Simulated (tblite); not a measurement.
Molecular dynamics, with input and output: C6H7AlO2 (part 1 of 3)

C6H7AlO2, SMILES CC#[C][Al@@H-]1[O]C=CC=[O+]1, computed with GFN2-xTB Langevin dynamics, gas phase (tblite 0.8.0).

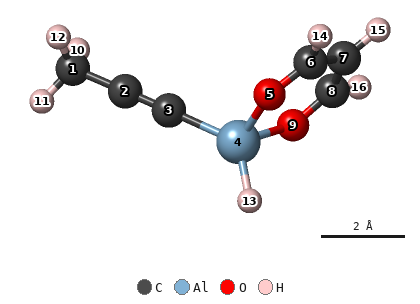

Fig. 1: The starting structure (ball-and-stick view, seen at a tilt; atoms are numbered from 1 in the order of the input). Sticks mark near contacts. Bond lengths as drawn: Al–C 1.95 Å, Al–H 1.53 Å, Al–O 1.83 Å, C–C 1.21 to 1.45 Å, C–H 1.08 to 1.10 Å and C–O 1.26 Å.

**Input file**
```
{"job": {"kind": "md", "xc": "GFN2-xTB", "basis": "xTB", "temperature": 300, "steps": 2000, "every": 50}, "charge": 0, "multiplicity": 1}
C      3.822819    -0.450636     0.756998
C      2.506147    -0.353475     0.158056
C      1.405576    -0.272300    -0.349737
Al    -0.344882    -0.130951    -1.187822
O     -1.173734     1.377294    -0.568188
C     -2.127469     1.517254     0.247673
C     -2.819471     0.466928     0.836592
C     -2.463264    -0.841070     0.535041
O     -1.535699    -1.164687    -0.258527
H      3.813207    -1.179456     1.568207
H      4.551525    -0.764669     0.008829
H      4.125444     0.517813     1.157062
H     -0.702360    -0.261914    -2.672647
H     -2.420485     2.546445     0.494683
H     -3.625229     0.663627     1.521338
H     -3.019723    -1.661259     1.008514
```

The first line tells a small driver script what to run in tblite; the rest is the geometry in Å.

Launched with:
```bash
OMP_NUM_THREADS=1 python <driver script> task.json out
```

**The program's output**
```
t/fs     T/K      E/eV
    0.0   244.0   -697.26638
   25.0   150.8   -697.07537
   50.0   227.0   -696.93698
   75.0   269.9   -696.96428
  100.0   218.7   -696.76392
  125.0   262.7   -696.66268
  150.0   310.5   -696.79447
  175.0   234.6   -696.60594
  200.0   270.3   -696.61605
  225.0   256.9   -696.60625
  250.0   298.7   -696.79978
  275.0   348.0   -696.85505
  300.0   277.8   -696.65319
  325.0   338.6   -696.67601
  350.0   401.3   -696.82086
  375.0   317.9   -696.68081
  400.0   342.9   -696.71336
  425.0   256.8   -696.50457
  450.0   333.6   -696.60885
  475.0   328.2   -696.65119
  500.0   356.5   -696.61924
  525.0   300.7   -696.59423
  550.0   382.3   -696.57139
  575.0   406.0   -696.55128
  600.0   399.7   -696.70773
  625.0   270.6   -696.59356
  650.0   268.5   -696.73051
  675.0   349.6   -696.78620
  700.0   301.0   -696.73116
  725.0   317.9   -696.74568
  750.0   253.6   -696.64619
  775.0   412.2   -696.81832
  800.0   352.4   -696.51275
  825.0   273.1   -696.47177
  850.0   292.9   -696.63397
  875.0   298.6   -696.64789
  900.0   440.7   -696.75121
  925.0   376.7   -696.74660
  950.0   370.4   -696.65277
  975.0   297.6   -696.84253
 1000.0   222.6   -696.75189
```

**Trajectory as extended XYZ (Å, eV, eV/Å), 41 frames, from step=0 to step=40**
```
16
Properties=species:S:1:pos:R:3:forces:R:3 step=0 time_fs=0.0 energy=-697.26638 temperature=244.0
C     3.8228   -0.4506    0.7570   -0.0007  -0.0008  -0.0008
C     2.5061   -0.3535    0.1581   -0.0002   0.0056  -0.0071
C     1.4056   -0.2723   -0.3497   -0.0060   0.0017   0.0016
Al   -0.3449   -0.1310   -1.1878    0.0013  -0.0082  -0.0048
O    -1.1737    1.3773   -0.5682   -0.0060   0.0004   0.0012
C    -2.1275    1.5173    0.2477   -0.0061   0.0003   0.0040
C    -2.8195    0.4669    0.8366   -0.0003  -0.0016   0.0000
C    -2.4633   -0.8411    0.5350    0.0015   0.0013   0.0022
O    -1.5357   -1.1647   -0.2585    0.0002  -0.0007   0.0000
H     3.8132   -1.1795    1.5682    0.0076   0.0007   0.0023
H     4.5515   -0.7647    0.0088    0.0010  -0.0041   0.0019
H     4.1254    0.5178    1.1571   -0.0008  -0.0023   0.0039
H    -0.7024   -0.2619   -2.6726    0.0011  -0.0001   0.0015
H    -2.4205    2.5464    0.4947   -0.0017  -0.0020   0.0025
H    -3.6252    0.6636    1.5213    0.0046   0.0066  -0.0028
H    -3.0197   -1.6613    1.0085    0.0047   0.0033  -0.0055
16
Properties=species:S:1:pos:R:3:forces:R:3 step=1 time_fs=25.0 energy=-697.07537 temperature=150.8
C     3.8348   -0.4518    0.7182   -1.2965   0.2819   0.6258
C     2.4714   -0.3727    0.1591    0.2901   0.0012  -0.3648
C     1.3857   -0.2163   -0.3789    0.9219  -0.3502   0.5238
Al   -0.3733   -0.2075   -1.1558   -0.0243   0.1339  -0.9561
O    -1.0919    1.3234   -0.5429   -0.1858   0.0652   0.0516
C    -2.0791    1.4599    0.2135   -0.1510   0.7670   0.4250
C    -2.8829    0.4590    0.7478   -1.0449  -0.0344   0.5618
C    -2.5347   -0.8603    0.5129    0.4539   0.4458   0.0833
O    -1.5596   -1.1679   -0.2488   -0.4524  -0.4955   0.3020
H     3.7860   -1.0186    1.6569    0.0405   0.1556  -0.0678
H     4.5309   -0.9578    0.0770    0.1869   0.0073  -0.4766
H     4.1349    0.5781    0.9422    0.2463  -0.2732  -0.0889
H    -0.8008   -0.2013   -2.6681    0.1583  -0.1396   0.3344
H    -2.2785    2.4890    0.5598   -0.0900  -0.0230  -0.0933
H    -3.7534    0.7291    1.4010    1.0932  -0.3585  -0.7400
H    -3.0143   -1.6569    1.0831   -0.1462  -0.1834  -0.1202
16
Properties=species:S:1:pos:R:3:forces:R:3 step=2 time_fs=50.0 energy=-696.93698 temperature=227.0
C     3.7789   -0.3671    0.7704   -1.2911  -0.7794  -0.1764
C     2.4109   -0.3633    0.1902    1.9127  -0.2110   0.4699
C     1.3161   -0.3103   -0.3099   -0.4149  -0.0789  -0.3047
Al   -0.3908   -0.2962   -1.1831   -0.2819   0.6105   1.8061
O    -1.1223    1.3321   -0.4552    0.0506  -0.2599  -0.2688
C    -2.1213    1.5214    0.3029    1.5891  -0.1811  -1.0858
C    -2.9443    0.4945    0.6684   -0.7262  -0.2830   0.8065
C    -2.6252   -0.8197    0.4244    0.2821  -1.4250  -0.7617
O    -1.5890   -1.2829   -0.1889   -0.8929   1.0150   0.3774
H     3.7088   -0.8669    1.7464    0.1397   0.4229  -0.0453
H     4.4862   -0.9678    0.1786   -0.3127   0.4681  -0.0606
H     4.0515    0.6736    0.8420    0.4917   0.0927   0.2021
H    -0.7351   -0.4960   -2.5726   -0.3482  -0.1358  -1.3266
H    -2.2559    2.5300    0.6517   -0.3004   0.5378   0.2252
H    -3.7965    0.7294    1.2744   -0.2871  -0.1160   0.0916
H    -3.3619   -1.5951    0.7381    0.3894   0.3230   0.0510
16
Properties=species:S:1:pos:R:3:forces:R:3 step=3 time_fs=75.0 energy=-696.96428 temperature=269.9
C     3.6902   -0.2374    0.8460   -0.2107  -1.1657  -0.1259
C     2.3719   -0.3328    0.2546    0.2903   0.3739   0.4420
C     1.3145   -0.4000   -0.3227   -0.7972  -0.0843  -0.3258
Al   -0.4624   -0.3571   -1.1166    0.2903   0.1957  -0.4360
O    -1.1004    1.3025   -0.4706   -0.8597  -0.3210   0.4720
C    -2.1118    1.4696    0.2969    1.0947  -0.0256  -0.8105
C    -3.0135    0.4761    0.6779   -0.1007   0.3794  -0.0529
C    -2.7912   -0.8515    0.3784    0.2928  -0.0861  -0.3186
O    -1.6879   -1.1971   -0.1605   -0.7369  -0.6848   0.1774
H     3.7069   -0.6766    1.8584   -0.0882   0.7764  -0.1478
H     4.2503   -0.9603    0.2554    0.6797   0.2085  -0.1819
H     4.0780    0.7708    0.7387    0.1218  -0.1403   0.3356
H    -0.8526   -0.6911   -2.6239    0.0775   0.2177   0.5437
H    -2.2326    2.5092    0.6338   -0.2925  -0.1831   0.0857
H    -3.9124    0.7867    1.1497   -0.4402   0.0765   0.4225
H    -3.5751   -1.6270    0.5875    0.6788   0.4629  -0.0796
16
Properties=species:S:1:pos:R:3:forces:R:3 step=4 time_fs=100.0 energy=-696.76392 temperature=218.7
C     3.6591   -0.0818    0.8980   -0.3788  -1.3972  -0.7116
C     2.4135   -0.3153    0.2010   -1.1741   0.4181   0.3526
C     1.3118   -0.5086   -0.2768   -0.4424   0.0337  -0.2226
Al   -0.5176   -0.3761   -1.0335    0.4092   0.2047  -0.6395
O    -1.1371    1.2495   -0.4242   -0.8296  -0.3204   0.6839
C    -2.1521    1.4672    0.3219   -0.4111  -0.2116  -0.6644
C    -3.1776    0.5480    0.6423    1.3208  -0.1257   0.1427
C    -2.8856   -0.8056    0.3625   -1.4744  -0.1904   2.0133
O    -1.8263   -1.2514   -0.1217    0.3775  -0.0033  -0.6174
H     3.6063   -0.4556    1.9115   -0.1234   0.4417   0.4024
H     4.2706   -0.8023    0.3751    1.1570   0.1448  -0.1261
H     3.9707    0.9339    0.7809    0.3331   0.3659   0.1681
H    -1.0140   -0.4814   -2.5608    0.2715  -0.0415   0.6266
H    -2.2643    2.5029    0.6601    0.0197  -0.0014   0.1973
H    -3.9582    0.8528    1.3548    0.3631  -0.3383  -0.8327
H    -3.5808   -1.6092    0.8341    0.5817   1.0207  -0.7727
16
Properties=species:S:1:pos:R:3:forces:R:3 step=5 time_fs=125.0 energy=-696.66268 temperature=262.7
C     3.6787   -0.0352    0.8520   -1.7148  -1.1234  -0.0528
C     2.4033   -0.3403    0.1542    0.3055   0.0302   0.3552
C     1.2417   -0.5188   -0.1637    0.0580  -0.0597  -0.1733
Al   -0.5530   -0.4277   -0.9526    0.7215   0.0870   1.4763
O    -1.1627    1.1378   -0.2938    0.6825   0.1296  -0.4166
C    -2.1998    1.4942    0.3047   -1.8644  -0.0882   1.2040
C    -3.2027    0.5757    0.6774    0.8316  -0.4082  -0.8977
C    -2.9627   -0.8052    0.4032   -4.1696   1.3090   1.4513
O    -2.0019   -1.3320   -0.1144    2.4656  -0.6542  -0.9941
H     3.4491   -0.3506    1.8740    0.4039   0.1602   0.1639
H     4.5320   -0.6075    0.5017   -0.0329   0.2924  -0.2529
H     3.7562    1.0270    0.8123    0.6556   0.6218  -0.0286
H    -0.8467   -0.6039   -2.3559   -0.3824  -0.1668  -1.3878
H    -2.3590    2.5700    0.6243    0.3664  -0.7745  -0.5248
H    -4.1870    0.9123    0.9738    0.3939  -0.1495   0.3056
H    -3.8794   -1.4992    0.6651    1.2797   0.7944  -0.2279
16
Properties=species:S:1:pos:R:3:forces:R:3 step=6 time_fs=150.0 energy=-696.79447 temperature=310.5
C     3.7073   -0.0448    0.7053   -1.1819   0.9517  -0.3564
C     2.3241   -0.2886    0.2674    1.8366  -0.1511   0.6031
C     1.1845   -0.5041   -0.0414   -1.0087  -0.4747  -0.2909
Al   -0.5756   -0.5526   -0.8104   -0.5269   0.0632  -1.0342
O    -1.1365    1.0715   -0.2533   -1.2276   0.9864  -0.1049
C    -2.2697    1.4306    0.2052    0.5712  -0.7449   0.8357
C    -3.2432    0.5182    0.6538    0.2847   1.0022  -0.3501
C    -3.1253   -0.8235    0.3847   -0.6890  -0.8056   0.8017
O    -2.0484   -1.2959   -0.0517    0.4196  -0.8615  -0.4292
H     3.7739   -0.1982    1.7793    0.2356  -0.2520  -0.0667
H     4.4199   -0.6137    0.1191    0.0230  -0.0914   0.1750
H     3.8261    1.0339    0.5125    0.4660  -0.2616   0.0902
H    -1.0029   -0.7214   -2.3697    0.3492   0.0121   0.6882
H    -2.4880    2.5025    0.4189    0.3968  -0.4356  -0.3739
H    -4.0244    0.9439    1.2222   -0.9584   0.0510   0.1014
H    -3.9772   -1.5718    0.6233    1.0097   1.0119  -0.2891
16
Properties=species:S:1:pos:R:3:forces:R:3 step=7 time_fs=175.0 energy=-696.60594 temperature=234.6
C     3.7483   -0.0115    0.5606    0.1967   0.8398  -0.3404
C     2.3401   -0.2219    0.4444   -2.2645  -0.6730  -1.0153
C     1.2190   -0.5897    0.0989    0.3407   0.3984   0.4015
Al   -0.5880   -0.6759   -0.7474    0.7293   0.6979  -0.2077
O    -1.2119    1.0734   -0.3452   -1.8819   0.4801   1.4803
C    -2.2957    1.4083    0.2927    1.5008  -1.5819  -2.1882
C    -3.3432    0.5209    0.5992    0.4216   2.1806   0.4045
C    -3.1328   -0.7941    0.4839   -0.5832  -2.6584  -1.0178
O    -2.0682   -1.3445    0.0161   -0.0974   0.2037   0.4142
H     4.0057   -0.1451    1.6137    0.5695  -0.0397  -0.3611
H     4.1714   -0.7210   -0.1586    0.5245   0.0142   0.5679
H     3.9992    1.0176    0.1909   -0.0702  -0.7282   0.5395
H    -0.6591   -0.8156   -2.3334   -0.1645  -0.0712   0.6283
H    -2.5579    2.4332    0.3790    0.3360   1.1706   0.1866
H    -4.2651    1.0139    0.8716   -0.0169  -0.5282   0.2920
H    -3.9957   -1.4968    0.6131    0.4595   0.2953   0.2155
16
Properties=species:S:1:pos:R:3:forces:R:3 step=8 time_fs=200.0 energy=-696.61605 temperature=270.3
C     3.6742    0.0097    0.4781   -0.4927   0.0328   0.1298
C     2.2894   -0.3610    0.4458   -1.6620   0.2566  -0.3555
C     1.1122   -0.6577    0.3077    0.6064   0.0024   0.0994
Al   -0.5293   -0.7242   -0.6951   -0.8762   0.9879   1.1283
O    -1.2673    1.0602   -0.3511   -1.8243   0.0716   0.4842
C    -2.3969    1.4164    0.1964    2.4675  -0.8578  -0.3348
C    -3.3526    0.5254    0.6429   -0.1474   0.8067   0.0871
C    -3.1062   -0.8067    0.4503   -0.4141  -1.5853   0.7283
O    -2.0818   -1.4231    0.0301    0.1138   0.8640  -0.1483
H     4.0011   -0.1573    1.5019    0.7110  -0.0385  -0.3210
H     4.0470   -0.6106   -0.3124    1.1653  -0.5820   0.0652
H     3.8316    1.0292    0.1387   -0.0995   0.2673   0.3437
H    -0.7589   -1.0925   -2.0972    0.0617  -0.2406  -0.9809
H    -2.5078    2.4500    0.4594    0.0091   0.7783  -0.1630
H    -4.2268    0.8758    1.2224    0.6233  -0.3568  -0.7599
H    -3.9007   -1.4536    0.8313   -0.2420  -0.4064  -0.0026
16
Properties=species:S:1:pos:R:3:forces:R:3 step=9 time_fs=225.0 energy=-696.60625 temperature=256.9
C     3.6442    0.0222    0.4651   -2.2133  -0.8268  -0.0615
C     2.2331   -0.4712    0.4190    1.1376   0.9567  -0.1500
C     1.0458   -0.7000    0.5014   -1.2313  -0.2454  -0.7385
Al   -0.6121   -0.6777   -0.6506    1.4903   0.0977   0.0864
O    -1.2947    1.0172   -0.3717    1.1819   0.1891  -0.5554
C    -2.3581    1.3389    0.1764   -1.5525  -0.6343   0.1264
C    -3.2856    0.4042    0.6313   -1.1441  -0.7047   0.5246
C    -3.1307   -0.9852    0.5437    0.8397   3.1323  -0.1402
O    -2.0628   -1.3780    0.0355    1.1526  -1.9133  -0.6170
H     3.9702   -0.2790    1.4406    0.9798  -0.3108   0.0968
H     4.1279   -0.3369   -0.4282    0.5928  -0.3973   0.2279
H     3.6173    1.0866    0.4172   -0.0187   0.8597   0.0106
H    -0.5191   -0.9589   -2.1934   -0.1868   0.0835   0.4308
H    -2.7147    2.3769    0.2212    0.5241   0.1544   0.0067
H    -4.2163    0.7276    1.0244   -0.5181   0.5122   0.3490
H    -3.8412   -1.6637    0.9114   -1.0340  -0.9527   0.4034
16
Properties=species:S:1:pos:R:3:forces:R:3 step=10 time_fs=250.0 energy=-696.79978 temperature=298.7
C     3.5544   -0.0348    0.5539   -1.2895   0.7653  -1.2767
C     2.1425   -0.4133    0.4520   -0.7066  -0.3396  -0.2600
C     0.9574   -0.7290    0.3747    2.2735   0.2902   0.8273
Al   -0.6228   -0.5804   -0.5982   -1.1174  -0.6058  -1.3801
O    -1.4115    0.9910   -0.3619    0.5732   0.0324  -0.3021
C    -2.5077    1.2880    0.1562   -0.9621   1.2422   0.9428
C    -3.4643    0.3932    0.5655   -0.7193  -1.3985   0.9103
C    -3.1180   -0.9883    0.5877    0.2472   1.5702  -0.5628
O    -2.0820   -1.5103    0.0948   -0.0116   0.5148   0.1592
H     3.9598   -0.4642    1.4309    0.7876  -0.5649   0.5105
H     4.0586   -0.2651   -0.4164   -0.1460  -0.0416   1.0209
H     3.5221    1.0569    0.6746    0.3620  -0.1120  -0.0336
H    -0.7315   -0.8729   -2.1260    0.0634   0.0568   0.2093
H    -2.6980    2.3584    0.4309    0.2029  -0.3591  -0.4225
H    -4.3975    0.6833    1.1180    1.1534  -0.1516  -0.8626
H    -3.7883   -1.6150    1.1191   -0.7108  -0.8986   0.5199
16
Properties=species:S:1:pos:R:3:forces:R:3 step=11 time_fs=275.0 energy=-696.85505 temperature=348.0
C     3.6170   -0.0484    0.6656   -1.6209  -0.1301   0.3209
C     2.1786   -0.4631    0.5285    1.3886   0.2180  -0.0322
C     1.0121   -0.7775    0.4001   -0.7951   0.2264  -0.5613
Al   -0.6892   -0.5693   -0.6546    0.5952  -0.0857   0.9142
O    -1.5519    1.0220   -0.2818    1.2874  -0.4910  -0.5196
C    -2.6800    1.2555    0.1736   -0.4803   1.9450   0.1413
C    -3.5809    0.3279    0.6056    0.6061  -2.0422  -0.0240
C    -3.2210   -1.0286    0.5673    0.4485  -0.3579  -0.1152
O    -2.0871   -1.4888    0.1614   -1.0204   0.7480   0.0352
H     4.0873   -0.5545    1.5371   -0.1114   0.0886  -0.9120
H     4.1071   -0.1997   -0.3195   -0.0763   0.0542   0.9490
H     3.5356    1.0194    0.9291    0.4331  -0.2423  -0.3102
H    -0.6870   -0.5729   -2.1807   -0.1188  -0.1379  -0.0897
H    -2.9750    2.3427    0.2337    0.1228  -0.5860  -0.0264
H    -4.5007    0.6041    1.0092   -1.1458   0.3301   0.3966
H    -3.9630   -1.7917    0.9181    0.4873   0.4628  -0.1666
16
Properties=species:S:1:pos:R:3:forces:R:3 step=12 time_fs=300.0 energy=-696.65319 temperature=277.8
C     3.4853   -0.0999    0.7729    1.4539  -0.9102   0.3329
C     2.1419   -0.4956    0.5300    0.7248   0.4483   0.3476
C     0.9969   -0.7290    0.2671   -1.6422  -0.2631  -0.2175
Al   -0.7093   -0.5344   -0.5924   -0.6994  -0.3771  -0.4644
O    -1.6212    1.0286   -0.1880   -0.6081  -0.0274   0.1322
C    -2.8334    1.1951    0.1778    0.9109   1.6684  -1.2597
C    -3.6947    0.2852    0.7285   -0.6220  -1.7573  -0.0201
C    -3.3135   -1.0718    0.6625    1.5470  -0.6423  -0.2066
O    -2.1214   -1.3391    0.2070   -2.0368  -0.6307   0.9017
H     4.0032   -0.7710    1.5176   -0.4864   0.6539  -0.6272
H     4.0054   -0.1825   -0.1856    0.2585   0.0019   0.1028
H     3.5457    0.9268    1.0969   -0.0278   0.2792   0.2550
H    -0.8849   -0.9062   -2.1379    0.0066   0.3070   0.5527
H    -3.2356    2.2059   -0.1232    0.0997  -0.5620   0.5913
H    -4.7124    0.5634    0.9517    0.1356  -0.0100   0.1762
H    -3.9735   -2.0013    0.9794    0.9857   1.8213  -0.5967
```

Time and hardware: the tblite run behind this (16 atoms in its input) needed 15 s (wall time) on one thread of Arm Neoverse V1, with a peak memory of 0.18 GiB. The host was shared, so the time is rough.
